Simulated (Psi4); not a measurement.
# r2SCAN/def2-TZVP (density fitting, sweep point 1) run of BF3H3N (SMILES [NH3+][B-](F)(F)F)

We compute a single-point energy of BF3H3N. 

Program for the calculation: Psi4 1.11.

## Step 1: The molecule

The species is BF3H3N (8 atoms), typed as a singlet with charge 0. SMILES: `[NH3+][B-](F)(F)F`. The shape is that of a PBE0-D4/def2-TZVP optimisation.

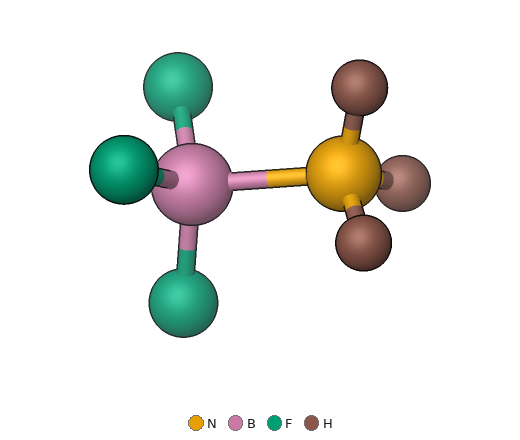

Viewed from a chosen angle; nitrogen amber, boron pink, fluorine teal, hydrogen brown.

## Step 2: A single-point energy at r2SCAN/def2-TZVP (density fitting, sweep point 1)

File job.inp:

```
memory 1.6 GB

molecule mol {
  0 1
  N     -0.501800    -0.052400     0.645700
  B      0.531500     0.038700    -0.668100
  F      1.521100    -0.860400    -0.378100
  F     -0.251400    -0.312100    -1.733900
  F      0.943600     1.343300    -0.679400
  H     -1.280300     0.587300     0.522000
  H     -0.006300     0.194600     1.496700
  H     -0.864300    -0.996100     0.739300
  symmetry c1
}

set {
  basis    def2-TZVP
  scf_type df
  guess    sad
}

energy_value = energy('r2scan')
```

Started as:

```console
psi4 job.inp job.out -n 1
```

job.out:

```text
Psi4 1.11 release

   => Loading Basis Set <=

    Name: DEF2-TZVP
    Role: ORBITAL
    Keyword: BASIS

         ---------------------------------------------------------
                                   SCF
                              RKS Reference
                        1 Threads,   1525 MiB Core
         ---------------------------------------------------------

  ==> Geometry <==

    Molecular point group: c1
    Full point group: C1

    Geometry (in Angstrom), charge = 0, multiplicity = 1:

       Center              X                  Y                   Z               Mass
    ------------   -----------------  -----------------  -----------------  -----------------
         N           -0.956999974267    -0.084404188252     1.216857068020    14.003074004430
         B            0.076300025733     0.006695811748    -0.096942931980    11.009305360000
         F            1.065900025733    -0.892404188252     0.193057068020    18.998403162730
         F           -0.706599974267    -0.344104188252    -1.162742931980    18.998403162730
         F            0.488400025733     1.311295811748    -0.108242931980    18.998403162730
         H           -1.735499974267     0.555295811748     1.093157068020     1.007825032230
         H           -0.461499974267     0.162595811748     2.067857068020     1.007825032230
         H           -1.319499974267    -1.028104188252     1.310457068020     1.007825032230

  Running in c1 symmetry.

  Rotational constants: A =      0.16356  B =      0.15579  C =      0.15578 [cm^-1]
  Rotational constants: A =   4903.26413  B =   4670.40935  C =   4670.28526 [MHz]
  Nuclear repulsion =  191.439123084637203

  Charge       = 0
  Multiplicity = 1
  Electrons    = 42
  Nalpha       = 21
  Nbeta        = 21

  ==> Algorithm <==

  SCF Algorithm Type is DF.
  DIIS enabled.
  MOM disabled.
  Fractional occupation disabled.
  Guess Type is SAD.
  Energy threshold   = 1.00e-06
  Density threshold  = 1.00e-06
  Integral threshold = 1.00e-12

  ==> Primary Basis <==

  Basis Set: DEF2-TZVP
    Blend: DEF2-TZVP
    Number of shells: 67
    Number of basis functions: 173
    Number of Cartesian functions: 198
    Spherical Harmonics?: true
    Max angular momentum: 3

  ==> DFT Potential <==

   => LibXC <=

    Version 7.1.2

   => Composite Functional: R2SCAN <=

    r2SCAN Meta-GGA XC Functional  (0.1021/acs.jpclett.0c02405)

    Deriv               =              1
    GGA                 =           TRUE
    Meta                =           TRUE

    Exchange Hybrid     =          FALSE
    MP2 Hybrid          =          FALSE

   => Exchange Functionals <=

    1.0000   XC_MGGA_X_R2SCAN

   => Correlation Functionals <=

    1.0000   XC_MGGA_C_R2SCAN

   => LibXC Density Thresholds  <==

    XC_MGGA_C_R2SCAN:  1.00E-15
    XC_MGGA_X_R2SCAN:  1.00E-11

   => Molecular Quadrature <=

    Radial Scheme          =       TREUTLER
    Pruning Scheme         =           NONE
    Nuclear Scheme         =       TREUTLER

    Blocking Scheme        =         OCTREE
    BS radius alpha        =              1
    Pruning alpha          =              1
    Radial Points          =             75
    Spherical Points       =            302
    Total Points           =         173487
    Total Blocks           =           1359
    Max Points             =            256
    Max Functions          =            167
    Weights Tolerance      =       1.00E-15

   => Loading Basis Set <=

    Name: (DEF2-TZVP AUX)
    Role: JKFIT
    Keyword: DF_BASIS_SCF

  ==> Integral Setup <==

  DFHelper Memory: AOs need 0.103 GiB; user supplied 0.103 GiB.
  SCF_SUBTYPE=INCORE selected. In-core MEM_DF algorithm will be used.
  Using in-core AOs.

  ==> MemDFJK: Density-Fitted J/K Matrices <==

    J tasked:                   Yes
    K tasked:                    No
    wK tasked:                   No
    Memory [MiB]:               105
    Algorithm:                 Core
    Schwarz Cutoff:           1E-12
    Mask sparsity (%):       1.8243
    Fitting Condition:        1E-10

   => Auxiliary Basis Set <=

  Basis Set: (DEF2-TZVP AUX)
    Blend: DEF2-UNIVERSAL-JKFIT
    Number of shells: 143
    Number of basis functions: 437
    Number of Cartesian functions: 521
    Spherical Harmonics?: true
    Max angular momentum: 4

  Cached 50.0% of DFT collocation blocks in 0.788 [GiB].

  Minimum eigenvalue in the overlap matrix is 8.5997293342E-04.
  Reciprocal condition number of the overlap matrix is 1.1261560298E-04.
    Using symmetric orthogonalization.

  ==> Pre-Iterations <==

  SCF Guess: Superposition of Atomic Densities via on-the-fly atomic UHF (no occupation information).

   -------------------------
    Irrep   Nso     Nmo
   -------------------------
     A        173     173
   -------------------------
    Total     173     173
   -------------------------

  ==> Iterations <==

                           Total Energy        Delta E     RMS |[F,P]|

   @DF-RKS iter SAD:  -380.43942501390376   -3.80439e+02   0.00000e+00
   @DF-RKS iter   1:  -380.82893566529827   -3.89511e-01   5.66054e-03 DIIS/ADIIS
   @DF-RKS iter   2:  -380.55192893575918    2.77007e-01   7.51930e-03 DIIS/ADIIS
   @DF-RKS iter   3:  -381.15490474724896   -6.02976e-01   3.76104e-04 DIIS/ADIIS
   @DF-RKS iter   4:  -381.15595291814873   -1.04817e-03   2.02136e-04 DIIS/ADIIS
   @DF-RKS iter   5:  -381.15633479210106   -3.81874e-04   6.80255e-05 DIIS
   @DF-RKS iter   6:  -381.15638309696959   -4.83049e-05   1.38939e-05 DIIS
   @DF-RKS iter   7:  -381.15638497765428   -1.88068e-06   2.38744e-06 DIIS
   @DF-RKS iter   8:  -381.15638503860873   -6.09544e-08   2.74650e-07 DIIS
  Energy and wave function converged.

  ==> Post-Iterations <==

   Electrons on quadrature grid:
      Ntotal   =   42.0000207810 ; deviation = 2.078e-05

    Orbital Energies [Eh]
    ---------------------

    Doubly Occupied:

       1A    -24.441792     2A    -24.441773     3A    -24.441767
       4A    -14.252840     5A     -6.721727     6A     -1.150519
       7A     -1.109786     8A     -1.109761     9A     -0.936165
      10A     -0.542132    11A     -0.542118    12A     -0.521736
      13A     -0.461286    14A     -0.445674    15A     -0.445668
      16A     -0.359349    17A     -0.359348    18A     -0.337719
      19A     -0.337709    20A     -0.330407    21A     -0.315134

    Virtual:

      22A     -0.005962    23A      0.068566    24A      0.068584
      25A      0.111325    26A      0.147308    27A      0.147312
      28A      0.160164    29A      0.216661    30A      0.284642
      31A      0.284643    32A      0.302276    33A      0.320801
      34A      0.320819    35A      0.350874    36A      0.443148
      37A      0.443165    38A      0.473407    39A      0.497507
      40A      0.497511    41A      0.591441    42A      0.611846
      43A      0.611895    44A      0.642054    45A      0.648913
      46A      0.690055    47A      0.690064    48A      0.721639
      49A      0.751252    50A      0.781435    51A      0.781439
      52A      0.827921    53A      0.827924    54A      0.880975
      55A      0.880986    56A      0.890542    57A      1.091564
      58A      1.091579    59A      1.167893    60A      1.206044
      61A      1.206080    62A      1.299019    63A      1.367967
      64A      1.428583    65A      1.428612    66A      1.516486
      67A      1.704944    68A      1.704953    69A      1.741878
      70A      1.741898    71A      1.765167    72A      1.796181
      73A      1.842998    74A      1.843028    75A      1.865244
      76A      1.865252    77A      1.912957    78A      2.040975
      79A      2.049121    80A      2.128962    81A      2.128994
      82A      2.140569    83A      2.140646    84A      2.232603
      85A      2.232668    86A      2.235133    87A      2.366534
      88A      2.436666    89A      2.501762    90A      2.501768
      91A      2.540925    92A      2.593821    93A      2.593856
      94A      2.669392    95A      2.669408    96A      2.735797
      97A      2.819799    98A      2.819829    99A      2.867487
     100A      2.867510   101A      2.943332   102A      2.989920
     103A      3.000891   104A      3.000921   105A      3.056896
     106A      3.322080   107A      3.322144   108A      3.378365
     109A      3.549416   110A      3.549421   111A      3.574791
     112A      3.743649   113A      3.743714   114A      3.827816
     115A      3.994209   116A      4.083673   117A      4.083692
     118A      4.270572   119A      4.270597   120A      4.290497
     121A      4.449434   122A      4.550883   123A      4.562259
     124A      4.562309   125A      4.801292   126A      4.801301
     127A      5.037615   128A      5.077190   129A      5.077245
     130A      5.465545   131A      5.465699   132A      5.857142
     133A      6.958893   134A      6.992010   135A      6.992055
     136A      6.993537   137A      6.997040   138A      6.997108
     139A      7.008295   140A      7.022083   141A      7.022094
     142A      7.130837   143A      7.176491   144A      7.176496
     145A      7.191220   146A      7.214287   147A      7.214313
     148A      7.332952   149A      7.333028   150A      7.417597
     151A      7.471663   152A      7.520753   153A      7.520783
     154A      8.395506   155A      8.460389   156A      8.460480
     157A      8.584738   158A      8.584948   159A      8.631360
     160A      8.943407   161A      8.969192   162A      8.969258
     163A      8.988316   164A      8.988440   165A      9.057123
     166A      9.065949   167A      9.065997   168A      9.085875
     169A     15.685210   170A     31.738377   171A     57.113058
     172A     57.113082   173A     57.325947

    Final Occupation by Irrep:
              A
    DOCC [    21 ]
    NA   [    21 ]
    NB   [    21 ]

  @DF-RKS Final Energy:  -381.15638503860873

   => Energetics <=

    Nuclear Repulsion Energy =            191.4391230846372025
    One-Electron Energy =                -909.8181676387116568
    Two-Electron Energy =                 380.7525717903937448
    DFT Exchange-Correlation Energy =     -43.5299122749280514
    Empirical Dispersion Energy =           0.0000000000000000
    VV10 Nonlocal Energy =                  0.0000000000000000
    Total Energy =                       -381.1563850386087324

Computation Completed

Properties will be evaluated at   0.000000,   0.000000,   0.000000 [a0]

Properties computed using the SCF density matrix

 Multipole Moments:

 ------------------------------------------------------------------------------------
     Multipole            Electronic (a.u.)      Nuclear  (a.u.)        Total (a.u.)
 ------------------------------------------------------------------------------------

 L = 1.  Multiply by 2.5417464519 to convert [e a0] to [Debye]
 Dipole X            :          2.6786466           -4.1662771           -1.4876306
 Dipole Y            :          0.2361812           -0.3675062           -0.1313250
 Dipole Z            :         -3.4058220            5.2976523            1.8918302
 Magnitude           :                                                    2.4102516

 ------------------------------------------------------------------------------------

	total time  =         17 seconds =       0.28 minutes

    Psi4 run time: 0:00:17.05
```

It took 18 s on 1 thread of Intel Xeon Platinum 8488C (Sapphire Rapids), shared host; peak memory 1.1 GiB.

## Step 3: Results

At r2SCAN/def2-TZVP (density fitting, sweep point 1):

| quantity | value |
| --- | --- |
| total energy | -381.15639 Eh |
| dipole moment | 6.13 D |
| HOMO energy | -8.58 eV |
| LUMO energy | -0.16 eV |
| HOMO–LUMO gap | 8.41 eV |
